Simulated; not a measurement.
## Run report: SiH2S2F2, molecular dynamics (part 1 of 4)

The run: molecular dynamics of SiH2S2F2. Method and program: UKS PBE/def2-SVP.

It belongs to a series of runs on one base structure; here: dynamics from the highest image of the converged band.

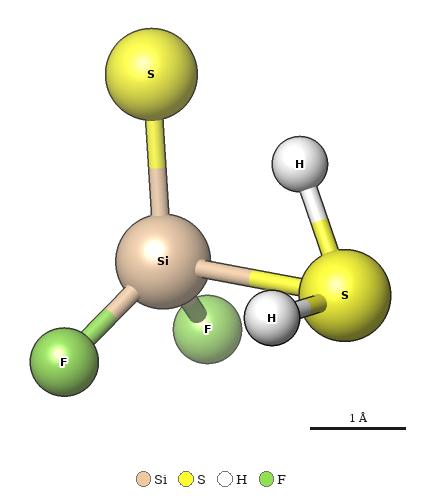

The starting structure (ball-and-stick view, seen at a tilt). Bond lengths as drawn: F–Si 1.63 Å, H–S 1.37 to 1.47 Å and S–Si 2.00 to 2.41 Å.

**Key numbers**

```tsv
quantity	value
outcome	finished
mean temperature over the second half	254 K
trajectory	200 steps, 100 fs
ensemble	nve
temperature in the input	300.0 K
time step	0.5 fs
potential energy (last step)	−34986.2020 eV
mean-field energy (last step)	−34986.2020 eV
largest force (length of the vector) (last step)	2.572 eV/Å
hardware	2 threads of AMD EPYC (Zen 3), 16 GiB of memory available, shared host
wall time	7.8 min (CPU time 15 min)
peak memory	0.19 GiB
```

**Notes**

So short a trajectory is not equilibrated.

**Input**
```yaml
crystal:
  periodic: [false, false, false]
  atoms:
    - { symbol: Si, position_ang: [-0.541228, -0.225795, 0.643763] }
    - { symbol: S, position_ang: [0.832134, -0.346802, -1.329145] }
    - { symbol: S, position_ang: [-1.449433, 1.498873, 0.20856] }
    - { symbol: H, position_ang: [-0.035217, 0.835401, -1.218221] }
    - { symbol: F, position_ang: [-1.27493, -1.676073, 0.618738] }
    - { symbol: F, position_ang: [0.596535, -0.38311, 1.799558] }
    - { symbol: H, position_ang: [1.872141, 0.297505, -0.723354] }
magnetization:
  spin_polarized: true
basis:
  gaussian: { orbitals: def2-SVP }
hamiltonian:
  xc: pbe
md:
  timestep: 0.5
  n_steps: 200
  ensemble: nve
  temperature: 300.0
  initial_velocities: maxwell_boltzmann
  seed: 11821
```

Launched with:
```bash
dft run input.yaml --threads 2 --pin off --max-ram 3072MiB --backend cpu --events-out ev --progress --plain --runs-dir out
```

**What the program printed**
```
Engine: dft, x86_64-unknown-linux-gnu
Functional definition: PBE
  parameter kappa = 0.804
  parameter beta = 0.06672455060314922
  exchange = pbe_x(kappa = kappa, mu = beta*pi^2/3)
  correlation = pbe_c(beta = beta)
1018 factors; their error is unknown
mean field evaluation 1: about -34982.5769 eV, gradient 3.2e1 eV
mean field evaluation 2: about -34969.7790 eV, gradient 6.7e1 eV
mean field evaluation 4: about -34986.2824 eV, gradient 2.5e0 eV
mean field evaluation 8: about -34986.3240 eV, gradient 2.0e-1 eV
mean field evaluation 16: about -34986.2428 eV, gradient 2.5e-4 eV
mean field -34986.24284282 eV, -1285.7207099464 hartree, gradient 3.3e-5 eV, S^2 0.000000; 0 other end points of the search recorded, 0 dependent functions left out
the calculation of the forces begins
reference -34986.24286963 eV, -1285.7207109317 hartree; 33, 33 occupied and 59, 59 virtual orbitals, 1018 factors
md step     0: t =     0.00 fs  T =   300.0 K  F+E_penalty+E_count = -34986.24284282 eV  E_kin = 0.193890 eV  conserved = -34986.04895282 eV  (31 SCF iters)
these checks for a lower state are left out or cut short: starts, cluster_reference, orbital_swaps, neighbouring_geometries, increment
1018 factors; their error is unknown
mean field -34986.24212301 eV, -1285.7206834940 hartree, gradient 6.6e-5 eV, S^2 0.000000; 0 other end points of the search recorded, 0 dependent functions left out
the calculation of the forces begins
reference -34986.24214982 eV, -1285.7206844793 hartree; 33, 33 occupied and 59, 59 virtual orbitals, 1018 factors
md step     1: t =     0.50 fs  T =   298.9 K  F+E_penalty+E_count = -34986.24212301 eV  E_kin = 0.193173 eV  conserved = -34986.04895008 eV  (28 SCF iters)
[... from here on the SCF iterations and repeated set-up lines of each step are left out, up to the last step ...]
md step     2: t =     1.00 fs  T =   295.4 K  F+E_penalty+E_count = -34986.23986681 eV  E_kin = 0.190927 eV  conserved = -34986.04893965 eV  (28 SCF iters)
md step     3: t =     1.50 fs  T =   289.8 K  F+E_penalty+E_count = -34986.23624765 eV  E_kin = 0.187325 eV  conserved = -34986.04892293 eV  (28 SCF iters)
md step     4: t =     2.00 fs  T =   282.6 K  F+E_penalty+E_count = -34986.23153971 eV  E_kin = 0.182638 eV  conserved = -34986.04890195 eV  (28 SCF iters)
md step     5: t =     2.50 fs  T =   274.2 K  F+E_penalty+E_count = -34986.22607856 eV  E_kin = 0.177198 eV  conserved = -34986.04888045 eV  (28 SCF iters)
md step     6: t =     3.00 fs  T =   265.1 K  F+E_penalty+E_count = -34986.22021267 eV  E_kin = 0.171352 eV  conserved = -34986.04886040 eV  (28 SCF iters)
md step     7: t =     3.50 fs  T =   255.9 K  F+E_penalty+E_count = -34986.21426315 eV  E_kin = 0.165419 eV  conserved = -34986.04884450 eV  (28 SCF iters)
md step     8: t =     4.00 fs  T =   247.0 K  F+E_penalty+E_count = -34986.20848614 eV  E_kin = 0.159652 eV  conserved = -34986.04883371 eV  (29 SCF iters)
md step     9: t =     4.50 fs  T =   238.6 K  F+E_penalty+E_count = -34986.20305188 eV  E_kin = 0.154223 eV  conserved = -34986.04882905 eV  (28 SCF iters)
md step    10: t =     5.00 fs  T =   230.9 K  F+E_penalty+E_count = -34986.19803561 eV  E_kin = 0.149206 eV  conserved = -34986.04882970 eV  (29 SCF iters)
md step    11: t =     5.50 fs  T =   223.7 K  F+E_penalty+E_count = -34986.19342845 eV  E_kin = 0.144594 eV  conserved = -34986.04883405 eV  (30 SCF iters)
md step    12: t =     6.00 fs  T =   217.1 K  F+E_penalty+E_count = -34986.18916322 eV  E_kin = 0.140323 eV  conserved = -34986.04883975 eV  (26 SCF iters)
md step    13: t =     6.50 fs  T =   210.9 K  F+E_penalty+E_count = -34986.18515187 eV  E_kin = 0.136308 eV  conserved = -34986.04884421 eV  (26 SCF iters)
md step    14: t =     7.00 fs  T =   205.0 K  F+E_penalty+E_count = -34986.18132630 eV  E_kin = 0.132481 eV  conserved = -34986.04884524 eV  (26 SCF iters)
md step    15: t =     7.50 fs  T =   199.3 K  F+E_penalty+E_count = -34986.17767225 eV  E_kin = 0.128831 eV  conserved = -34986.04884172 eV  (26 SCF iters)
md step    16: t =     8.00 fs  T =   194.0 K  F+E_penalty+E_count = -34986.17424638 eV  E_kin = 0.125412 eV  conserved = -34986.04883402 eV  (26 SCF iters)
md step    17: t =     8.50 fs  T =   189.3 K  F+E_penalty+E_count = -34986.17117062 eV  E_kin = 0.122347 eV  conserved = -34986.04882384 eV  (26 SCF iters)
md step    18: t =     9.00 fs  T =   185.3 K  F+E_penalty+E_count = -34986.16860487 eV  E_kin = 0.119791 eV  conserved = -34986.04881383 eV  (26 SCF iters)
md step    19: t =     9.50 fs  T =   182.4 K  F+E_penalty+E_count = -34986.16670595 eV  E_kin = 0.117899 eV  conserved = -34986.04880666 eV  (26 SCF iters)
md step    20: t =    10.00 fs  T =   180.7 K  F+E_penalty+E_count = -34986.16558648 eV  E_kin = 0.116782 eV  conserved = -34986.04880412 eV  (26 SCF iters)
md step    21: t =    10.50 fs  T =   180.2 K  F+E_penalty+E_count = -34986.16528727 eV  E_kin = 0.116481 eV  conserved = -34986.04880654 eV  (27 SCF iters)
md step    22: t =    11.00 fs  T =   181.0 K  F+E_penalty+E_count = -34986.16577194 eV  E_kin = 0.116959 eV  conserved = -34986.04881280 eV  (30 SCF iters)
md step    23: t =    11.50 fs  T =   182.8 K  F+E_penalty+E_count = -34986.16694405 eV  E_kin = 0.118123 eV  conserved = -34986.04882081 eV  (25 SCF iters)
md step    24: t =    12.00 fs  T =   185.4 K  F+E_penalty+E_count = -34986.16867896 eV  E_kin = 0.119851 eV  conserved = -34986.04882842 eV  (26 SCF iters)
md step    25: t =    12.50 fs  T =   188.8 K  F+E_penalty+E_count = -34986.17085754 eV  E_kin = 0.122023 eV  conserved = -34986.04883408 eV  (27 SCF iters)
md step    26: t =    13.00 fs  T =   192.7 K  F+E_penalty+E_count = -34986.17339013 eV  E_kin = 0.124553 eV  conserved = -34986.04883745 eV  (26 SCF iters)
md step    27: t =    13.50 fs  T =   197.1 K  F+E_penalty+E_count = -34986.17622274 eV  E_kin = 0.127383 eV  conserved = -34986.04883928 eV  (29 SCF iters)
md step    28: t =    14.00 fs  T =   201.9 K  F+E_penalty+E_count = -34986.17932503 eV  E_kin = 0.130484 eV  conserved = -34986.04884119 eV  (29 SCF iters)
md step    29: t =    14.50 fs  T =   207.1 K  F+E_penalty+E_count = -34986.18266486 eV  E_kin = 0.133820 eV  conserved = -34986.04884535 eV  (28 SCF iters)
md step    30: t =    15.00 fs  T =   212.5 K  F+E_penalty+E_count = -34986.18617715 eV  E_kin = 0.137324 eV  conserved = -34986.04885352 eV  (29 SCF iters)
md step    31: t =    15.50 fs  T =   218.0 K  F+E_penalty+E_count = -34986.18973756 eV  E_kin = 0.140871 eV  conserved = -34986.04886625 eV  (29 SCF iters)
md step    32: t =    16.00 fs  T =   223.2 K  F+E_penalty+E_count = -34986.19315038 eV  E_kin = 0.144267 eV  conserved = -34986.04888341 eV  (28 SCF iters)
md step    33: t =    16.50 fs  T =   227.8 K  F+E_penalty+E_count = -34986.19615363 eV  E_kin = 0.147250 eV  conserved = -34986.04890364 eV  (28 SCF iters)
md step    34: t =    17.00 fs  T =   231.3 K  F+E_penalty+E_count = -34986.19844387 eV  E_kin = 0.149520 eV  conserved = -34986.04892346 eV  (28 SCF iters)
md step    35: t =    17.50 fs  T =   233.3 K  F+E_penalty+E_count = -34986.19972146 eV  E_kin = 0.150781 eV  conserved = -34986.04894001 eV  (28 SCF iters)
md step    36: t =    18.00 fs  T =   233.3 K  F+E_penalty+E_count = -34986.19974119 eV  E_kin = 0.150792 eV  conserved = -34986.04894954 eV  (28 SCF iters)
md step    37: t =    18.50 fs  T =   231.2 K  F+E_penalty+E_count = -34986.19836540 eV  E_kin = 0.149415 eV  conserved = -34986.04895022 eV  (28 SCF iters)
md step    38: t =    19.00 fs  T =   226.9 K  F+E_penalty+E_count = -34986.19559829 eV  E_kin = 0.146657 eV  conserved = -34986.04894080 eV  (28 SCF iters)
md step    39: t =    19.50 fs  T =   220.8 K  F+E_penalty+E_count = -34986.19159807 eV  E_kin = 0.142675 eV  conserved = -34986.04892334 eV  (29 SCF iters)
md step    40: t =    20.00 fs  T =   213.1 K  F+E_penalty+E_count = -34986.18665152 eV  E_kin = 0.137751 eV  conserved = -34986.04890054 eV  (29 SCF iters)
md step    41: t =    20.50 fs  T =   204.6 K  F+E_penalty+E_count = -34986.18112307 eV  E_kin = 0.132245 eV  conserved = -34986.04887777 eV  (29 SCF iters)
md step    42: t =    21.00 fs  T =   195.8 K  F+E_penalty+E_count = -34986.17537917 eV  E_kin = 0.126520 eV  conserved = -34986.04885933 eV  (28 SCF iters)
md step    43: t =    21.50 fs  T =   187.0 K  F+E_penalty+E_count = -34986.16971580 eV  E_kin = 0.120867 eV  conserved = -34986.04884885 eV  (29 SCF iters)
md step    44: t =    22.00 fs  T =   178.6 K  F+E_penalty+E_count = -34986.16430250 eV  E_kin = 0.115455 eV  conserved = -34986.04884781 eV  (30 SCF iters)
md step    45: t =    22.50 fs  T =   170.7 K  F+E_penalty+E_count = -34986.15916076 eV  E_kin = 0.110306 eV  conserved = -34986.04885511 eV  (28 SCF iters)
md step    46: t =    23.00 fs  T =   163.0 K  F+E_penalty+E_count = -34986.15418217 eV  E_kin = 0.105315 eV  conserved = -34986.04886721 eV  (29 SCF iters)
md step    47: t =    23.50 fs  T =   155.2 K  F+E_penalty+E_count = -34986.14918200 eV  E_kin = 0.100303 eV  conserved = -34986.04887948 eV  (29 SCF iters)
md step    48: t =    24.00 fs  T =   147.1 K  F+E_penalty+E_count = -34986.14397254 eV  E_kin = 0.095085 eV  conserved = -34986.04888708 eV  (29 SCF iters)
md step    49: t =    24.50 fs  T =   138.6 K  F+E_penalty+E_count = -34986.13843861 eV  E_kin = 0.089552 eV  conserved = -34986.04888665 eV  (29 SCF iters)
md step    50: t =    25.00 fs  T =   129.5 K  F+E_penalty+E_count = -34986.13259405 eV  E_kin = 0.083718 eV  conserved = -34986.04887607 eV  (29 SCF iters)
md step    51: t =    25.50 fs  T =   120.3 K  F+E_penalty+E_count = -34986.12660968 eV  E_kin = 0.077754 eV  conserved = -34986.04885605 eV  (29 SCF iters)
md step    52: t =    26.00 fs  T =   111.4 K  F+E_penalty+E_count = -34986.12080299 eV  E_kin = 0.071974 eV  conserved = -34986.04882944 eV  (26 SCF iters)
md step    53: t =    26.50 fs  T =   103.3 K  F+E_penalty+E_count = -34986.11559466 eV  E_kin = 0.066794 eV  conserved = -34986.04880060 eV  (26 SCF iters)
md step    54: t =    27.00 fs  T =    97.0 K  F+E_penalty+E_count = -34986.11144108 eV  E_kin = 0.062667 eV  conserved = -34986.04877445 eV  (26 SCF iters)
md step    55: t =    27.50 fs  T =    92.8 K  F+E_penalty+E_count = -34986.10875602 eV  E_kin = 0.060000 eV  conserved = -34986.04875572 eV  (26 SCF iters)
md step    56: t =    28.00 fs  T =    91.4 K  F+E_penalty+E_count = -34986.10783570 eV  E_kin = 0.059088 eV  conserved = -34986.04874813 eV  (26 SCF iters)
md step    57: t =    28.50 fs  T =    92.9 K  F+E_penalty+E_count = -34986.10879990 eV  E_kin = 0.060046 eV  conserved = -34986.04875378 eV  (26 SCF iters)
md step    58: t =    29.00 fs  T =    97.1 K  F+E_penalty+E_count = -34986.11155930 eV  E_kin = 0.062787 eV  conserved = -34986.04877267 eV  (26 SCF iters)
md step    59: t =    29.50 fs  T =   103.7 K  F+E_penalty+E_count = -34986.11581604 eV  E_kin = 0.067014 eV  conserved = -34986.04880251 eV  (26 SCF iters)
md step    60: t =    30.00 fs  T =   111.8 K  F+E_penalty+E_count = -34986.12110008 eV  E_kin = 0.072261 eV  conserved = -34986.04883886 eV  (27 SCF iters)
md step    61: t =    30.50 fs  T =   120.6 K  F+E_penalty+E_count = -34986.12683922 eV  E_kin = 0.077963 eV  conserved = -34986.04887594 eV  (29 SCF iters)
md step    62: t =    31.00 fs  T =   129.3 K  F+E_penalty+E_count = -34986.13245357 eV  E_kin = 0.083546 eV  conserved = -34986.04890719 eV  (28 SCF iters)
md step    63: t =    31.50 fs  T =   137.0 K  F+E_penalty+E_count = -34986.13745970 eV  E_kin = 0.088533 eV  conserved = -34986.04892653 eV  (28 SCF iters)
md step    64: t =    32.00 fs  T =   143.3 K  F+E_penalty+E_count = -34986.14156318 eV  E_kin = 0.092633 eV  conserved = -34986.04893030 eV  (28 SCF iters)
md step    65: t =    32.50 fs  T =   148.2 K  F+E_penalty+E_count = -34986.14471410 eV  E_kin = 0.095796 eV  conserved = -34986.04891840 eV  (29 SCF iters)
md step    66: t =    33.00 fs  T =   152.0 K  F+E_penalty+E_count = -34986.14710569 eV  E_kin = 0.098211 eV  conserved = -34986.04889464 eV  (30 SCF iters)
md step    67: t =    33.50 fs  T =   155.1 K  F+E_penalty+E_count = -34986.14910946 eV  E_kin = 0.100242 eV  conserved = -34986.04886718 eV  (29 SCF iters)
md step    68: t =    34.00 fs  T =   158.3 K  F+E_penalty+E_count = -34986.15115381 eV  E_kin = 0.102309 eV  conserved = -34986.04884492 eV  (29 SCF iters)
md step    69: t =    34.50 fs  T =   162.1 K  F+E_penalty+E_count = -34986.15358264 eV  E_kin = 0.104747 eV  conserved = -34986.04883548 eV  (28 SCF iters)
md step    70: t =    35.00 fs  T =   166.6 K  F+E_penalty+E_count = -34986.15653408 eV  E_kin = 0.107690 eV  conserved = -34986.04884360 eV  (29 SCF iters)
md step    71: t =    35.50 fs  T =   171.8 K  F+E_penalty+E_count = -34986.15987601 eV  E_kin = 0.111009 eV  conserved = -34986.04886737 eV  (28 SCF iters)
md step    72: t =    36.00 fs  T =   176.9 K  F+E_penalty+E_count = -34986.16322683 eV  E_kin = 0.114326 eV  conserved = -34986.04890105 eV  (28 SCF iters)
md step    73: t =    36.50 fs  T =   181.2 K  F+E_penalty+E_count = -34986.16604764 eV  E_kin = 0.117111 eV  conserved = -34986.04893632 eV  (29 SCF iters)
md step    74: t =    37.00 fs  T =   183.8 K  F+E_penalty+E_count = -34986.16777823 eV  E_kin = 0.118815 eV  conserved = -34986.04896352 eV  (29 SCF iters)
md step    75: t =    37.50 fs  T =   184.1 K  F+E_penalty+E_count = -34986.16798005 eV  E_kin = 0.119004 eV  conserved = -34986.04897648 eV  (29 SCF iters)
md step    76: t =    38.00 fs  T =   181.8 K  F+E_penalty+E_count = -34986.16644021 eV  E_kin = 0.117468 eV  conserved = -34986.04897198 eV  (29 SCF iters)
md step    77: t =    38.50 fs  T =   176.8 K  F+E_penalty+E_count = -34986.16322107 eV  E_kin = 0.114270 eV  conserved = -34986.04895101 eV  (29 SCF iters)
md step    78: t =    39.00 fs  T =   169.8 K  F+E_penalty+E_count = -34986.15864620 eV  E_kin = 0.109728 eV  conserved = -34986.04891782 eV  (29 SCF iters)
md step    79: t =    39.50 fs  T =   161.5 K  F+E_penalty+E_count = -34986.15323480 eV  E_kin = 0.104356 eV  conserved = -34986.04887865 eV  (29 SCF iters)
md step    80: t =    40.00 fs  T =   152.8 K  F+E_penalty+E_count = -34986.14760370 eV  E_kin = 0.098763 eV  conserved = -34986.04884033 eV  (26 SCF iters)
md step    81: t =    40.50 fs  T =   144.7 K  F+E_penalty+E_count = -34986.14235884 eV  E_kin = 0.093550 eV  conserved = -34986.04880904 eV  (26 SCF iters)
md step    82: t =    41.00 fs  T =   138.0 K  F+E_penalty+E_count = -34986.13799605 eV  E_kin = 0.089207 eV  conserved = -34986.04878946 eV  (26 SCF iters)
md step    83: t =    41.50 fs  T =   133.1 K  F+E_penalty+E_count = -34986.13482648 eV  E_kin = 0.086042 eV  conserved = -34986.04878402 eV  (26 SCF iters)
md step    84: t =    42.00 fs  T =   130.2 K  F+E_penalty+E_count = -34986.13293730 eV  E_kin = 0.084145 eV  conserved = -34986.04879267 eV  (26 SCF iters)
md step    85: t =    42.50 fs  T =   129.0 K  F+E_penalty+E_count = -34986.13219306 eV  E_kin = 0.083380 eV  conserved = -34986.04881271 eV  (26 SCF iters)
md step    86: t =    43.00 fs  T =   129.1 K  F+E_penalty+E_count = -34986.13227878 eV  E_kin = 0.083439 eV  conserved = -34986.04883931 eV  (26 SCF iters)
md step    87: t =    43.50 fs  T =   129.8 K  F+E_penalty+E_count = -34986.13277918 eV  E_kin = 0.083913 eV  conserved = -34986.04886576 eV  (26 SCF iters)
md step    88: t =    44.00 fs  T =   130.6 K  F+E_penalty+E_count = -34986.13328389 eV  E_kin = 0.084399 eV  conserved = -34986.04888504 eV  (30 SCF iters)
md step    89: t =    44.50 fs  T =   130.9 K  F+E_penalty+E_count = -34986.13349875 eV  E_kin = 0.084608 eV  conserved = -34986.04889111 eV  (28 SCF iters)
md step    90: t =    45.00 fs  T =   130.7 K  F+E_penalty+E_count = -34986.13333910 eV  E_kin = 0.084458 eV  conserved = -34986.04888078 eV  (29 SCF iters)
md step    91: t =    45.50 fs  T =   130.2 K  F+E_penalty+E_count = -34986.13297783 eV  E_kin = 0.084123 eV  conserved = -34986.04885502 eV  (26 SCF iters)
md step    92: t =    46.00 fs  T =   130.0 K  F+E_penalty+E_count = -34986.13282749 eV  E_kin = 0.084008 eV  conserved = -34986.04881946 eV  (26 SCF iters)
md step    93: t =    46.50 fs  T =   131.0 K  F+E_penalty+E_count = -34986.13345065 eV  E_kin = 0.084667 eV  conserved = -34986.04878331 eV  (26 SCF iters)
md step    94: t =    47.00 fs  T =   134.1 K  F+E_penalty+E_count = -34986.13541546 eV  E_kin = 0.086658 eV  conserved = -34986.04875714 eV  (26 SCF iters)
md step    95: t =    47.50 fs  T =   139.8 K  F+E_penalty+E_count = -34986.13913348 eV  E_kin = 0.090385 eV  conserved = -34986.04874892 eV  (26 SCF iters)
md step    96: t =    48.00 fs  T =   148.5 K  F+E_penalty+E_count = -34986.14473187 eV  E_kin = 0.095970 eV  conserved = -34986.04876236 eV  (26 SCF iters)
md step    97: t =    48.50 fs  T =   159.7 K  F+E_penalty+E_count = -34986.15199790 eV  E_kin = 0.103203 eV  conserved = -34986.04879478 eV  (25 SCF iters)
md step    98: t =    49.00 fs  T =   172.6 K  F+E_penalty+E_count = -34986.16041769 eV  E_kin = 0.111579 eV  conserved = -34986.04883911 eV  (26 SCF iters)
md step    99: t =    49.50 fs  T =   186.3 K  F+E_penalty+E_count = -34986.16929165 eV  E_kin = 0.120407 eV  conserved = -34986.04888498 eV  (28 SCF iters)
md step   100: t =    50.00 fs  T =   199.6 K  F+E_penalty+E_count = -34986.17789320 eV  E_kin = 0.128970 eV  conserved = -34986.04892276 eV  (29 SCF iters)
md step   101: t =    50.50 fs  T =   211.5 K  F+E_penalty+E_count = -34986.18562030 eV  E_kin = 0.136675 eV  conserved = -34986.04894563 eV  (29 SCF iters)
md step   102: t =    51.00 fs  T =   221.5 K  F+E_penalty+E_count = -34986.19210283 eV  E_kin = 0.143152 eV  conserved = -34986.04895110 eV  (29 SCF iters)
md step   103: t =    51.50 fs  T =   229.5 K  F+E_penalty+E_count = -34986.19724460 eV  E_kin = 0.148304 eV  conserved = -34986.04894083 eV  (29 SCF iters)
md step   104: t =    52.00 fs  T =   235.6 K  F+E_penalty+E_count = -34986.20119993 eV  E_kin = 0.152280 eV  conserved = -34986.04891955 eV  (29 SCF iters)
```
